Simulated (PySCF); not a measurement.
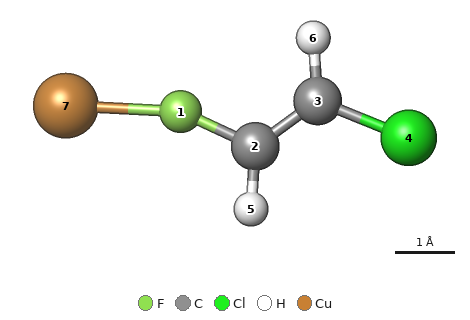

**Figure 1.** The starting structure (ball-and-stick view, seen on its broad side; atoms are numbered from 1 in the order of the input). Sticks mark near contacts. Bond lengths as drawn: Cu–F 1.99 Å, C–C 1.32 Å, C–Cl 1.69 Å, C–F 1.42 Å and C–H 1.07 to 1.08 Å.

## Run report: C2H2ClCuF (charge +1), geometry relaxation

The run: geometry relaxation of C2H2ClCuF, charge +1. Method and program: PBE0-D3(BJ)/def2-SVP geometry optimisation, gas phase (PySCF 2.14.0).

**Input**
```
{"job": {"xc": "PBE0", "basis": "def2-SVP", "d3": "d3bj", "grid": 1, "kind": "geom"}, "charge": 1, "multiplicity": 1}
F     -1.622627     0.859058     0.150641
C     -0.619787    -0.134897     0.028075
C      0.648105     0.234653    -0.061051
Cl     1.903258    -0.887646    -0.213918
H     -1.049607    -1.120222     0.025555
H      0.941678     1.276060    -0.040284
Cu    -3.454118     1.628705     0.245131
```

The first line tells a small driver script what to run in PySCF; the rest is the geometry in Å.

Run on 1 CPU thread, shared host.

Command:
```bash
OMP_NUM_THREADS=1 python <driver script> task.json out
```

**Output**
```
step   0  E = -2276.56149061  max force = 0.011154
step   1  E = -2276.56253903  max force = 0.002780
step   2  E = -2276.56243628  max force = 0.004168
step   3  E = -2276.56255399  max force = 0.002169
step   4  E = -2276.56257605  max force = 0.000728
step   5  E = -2276.56257734  max force = 0.000436
step   6  E = -2276.56258272  max force = 0.000311
optimisation converged
```

**Trajectory as extended XYZ (Å, eV, eV/Å), 7 frames, from step=0 to step=6**
```
7
Properties=species:S:1:pos:R:3:forces:R:3 step=0 energy=-61948.39352
F    -1.6226    0.8591    0.1506    0.5736  -0.2323  -0.0301
C    -0.6198   -0.1349    0.0281   -0.3196   0.4898   0.0336
C     0.6481    0.2346   -0.0611   -0.2271   0.0101   0.0099
Cl    1.9033   -0.8877   -0.2139    0.0840  -0.1779  -0.0051
H    -1.0496   -1.1202    0.0256   -0.2382  -0.4880  -0.0052
H     0.9417    1.2761   -0.0403    0.0877   0.4481   0.0059
Cu   -3.4541    1.6287    0.2451    0.0396  -0.0499  -0.0090
7
Properties=species:S:1:pos:R:3:forces:R:3 step=1 energy=-61948.42205
F    -1.5327    0.9694    0.1930   -0.1429   0.0789   0.0253
C    -0.6293   -0.0820    0.0348    0.0777  -0.0437  -0.0055
C     0.6518    0.2406   -0.0767    0.0271  -0.0223  -0.0090
Cl    1.8587   -0.9386   -0.2601   -0.0161   0.0101  -0.0020
H    -1.1157   -1.0576    0.0324    0.0314   0.0245  -0.0004
H     0.9788    1.2856   -0.0513    0.0089  -0.0364  -0.0010
Cu   -3.4659    1.4377    0.2616    0.0139  -0.0111  -0.0074
7
Properties=species:S:1:pos:R:3:forces:R:3 step=2 energy=-61948.41925
F    -1.5524    0.9796    0.1986    0.1860   0.0796   0.0052
C    -0.6221   -0.0524    0.0394   -0.1223  -0.2143  -0.0119
C     0.6648    0.2451   -0.0761   -0.1255   0.1748   0.0149
Cl    1.8364   -0.9674   -0.2674    0.0038   0.0004   0.0037
H    -1.1043   -1.0290    0.0338    0.0244  -0.0297  -0.0011
H     1.0192    1.2802   -0.0514    0.0276  -0.0029  -0.0036
Cu   -3.4960    1.3991    0.2568    0.0060  -0.0079  -0.0072
7
Properties=species:S:1:pos:R:3:forces:R:3 step=3 energy=-61948.42245
F    -1.5433    0.9755    0.1951    0.0467   0.0599   0.0072
C    -0.6256   -0.0665    0.0357   -0.0325  -0.1115  -0.0005
C     0.6588    0.2426   -0.0769   -0.0633   0.0787   0.0053
Cl    1.8474   -0.9545   -0.2612   -0.0050   0.0038  -0.0022
H    -1.1098   -1.0424    0.0322    0.0228  -0.0087  -0.0012
H     1.0003    1.2824   -0.0524    0.0203  -0.0125  -0.0013
Cu   -3.4821    1.4179    0.2611    0.0110  -0.0097  -0.0074
7
Properties=species:S:1:pos:R:3:forces:R:3 step=4 energy=-61948.42305
F    -1.5406    0.9740    0.1973   -0.0068   0.0115   0.0192
C    -0.6258   -0.0719    0.0388   -0.0138   0.0247  -0.0081
C     0.6559    0.2464   -0.0756   -0.0329  -0.0181  -0.0055
Cl    1.8434   -0.9503   -0.2670    0.0375  -0.0018  -0.0003
H    -1.1059   -1.0495    0.0338   -0.0011  -0.0051   0.0031
H     0.9964    1.2861   -0.0500    0.0084  -0.0020  -0.0013
Cu   -3.4778    1.4203    0.2564    0.0088  -0.0092  -0.0070
7
Properties=species:S:1:pos:R:3:forces:R:3 step=5 energy=-61948.42309
F    -1.5393    0.9735    0.2004   -0.0091  -0.0083   0.0166
C    -0.6283   -0.0756    0.0395    0.0195   0.0029  -0.0142
C     0.6531    0.2430   -0.0764    0.0224   0.0088  -0.0031
Cl    1.8548   -0.9402   -0.2689   -0.0211  -0.0072   0.0023
H    -1.1093   -1.0529    0.0343   -0.0104   0.0021   0.0059
H     0.9896    1.2839   -0.0496   -0.0041   0.0094  -0.0004
Cu   -3.4749    1.4234    0.2545    0.0028  -0.0076  -0.0070
7
Properties=species:S:1:pos:R:3:forces:R:3 step=6 energy=-61948.42324
F    -1.5401    0.9740    0.2008   -0.0001   0.0011   0.0160
C    -0.6274   -0.0734    0.0395    0.0038  -0.0012  -0.0124
C     0.6542    0.2446   -0.0765    0.0075   0.0067  -0.0016
Cl    1.8510   -0.9435   -0.2688   -0.0065  -0.0038   0.0007
H    -1.1082   -1.0508    0.0342   -0.0041   0.0008   0.0051
H     0.9929    1.2848   -0.0498   -0.0026   0.0035  -0.0008
Cu   -3.4767    1.4193    0.2543    0.0020  -0.0070  -0.0070
```

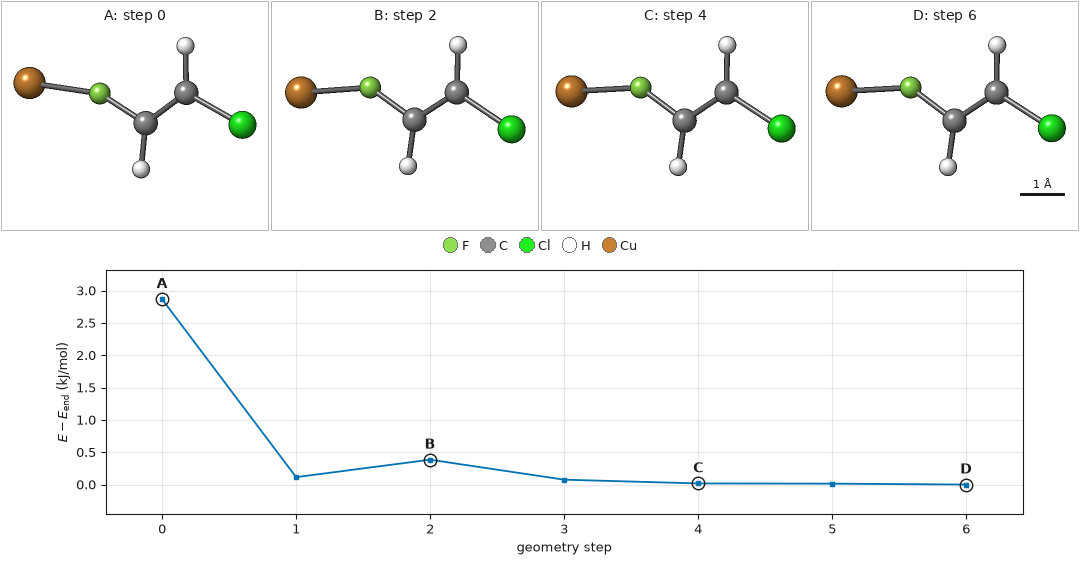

**Figure 2.** Frames of the relaxation (ball-and-stick view, seen at a tilt) above the curves, on which the letters mark them (steps are counted from 0).

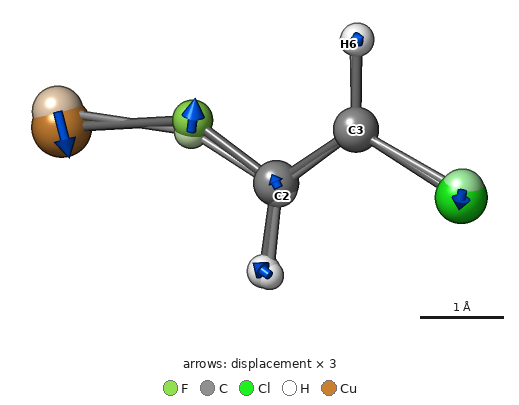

**Figure 3.** Start (faint) and end (solid) with the displacements as blue arrows, magnified 3 times (ball-and-stick view, seen at a tilt). The two geometries are laid on each other by the best rigid fit. Cu7 moves most after the best rigid fit: 0.20 Å. By element the largest moves are Cu 0.20 Å, F 0.15 Å, H 0.10 Å, Cl 0.09 Å, C 0.06 Å. Among the contacts that change: F1–C2 1.417 → 1.399 Å, C2–H5 1.075 → 1.089 Å, C3–H6 1.082 → 1.094 Å, C3–Cl4 1.691 → 1.697 Å. Among the angles that change: C2–F1–Cu7 158.0° → 143.8°. Over 6 geometry steps the energy falls by 2.87 kJ/mol. Largest force component: 0.57 eV/Å at the start, 0.016 eV/Å at the end. (Atoms are counted from 1 in the order of the input.)

**Results in brief**

```csv
quantity,value
outcome,converged
total energy,−2276.562583 hartree
point group,C1
wall time,28 s
peak memory,0.55 GiB
```

Hardware: one thread of Arm Neoverse V1. The machine was shared with other jobs.
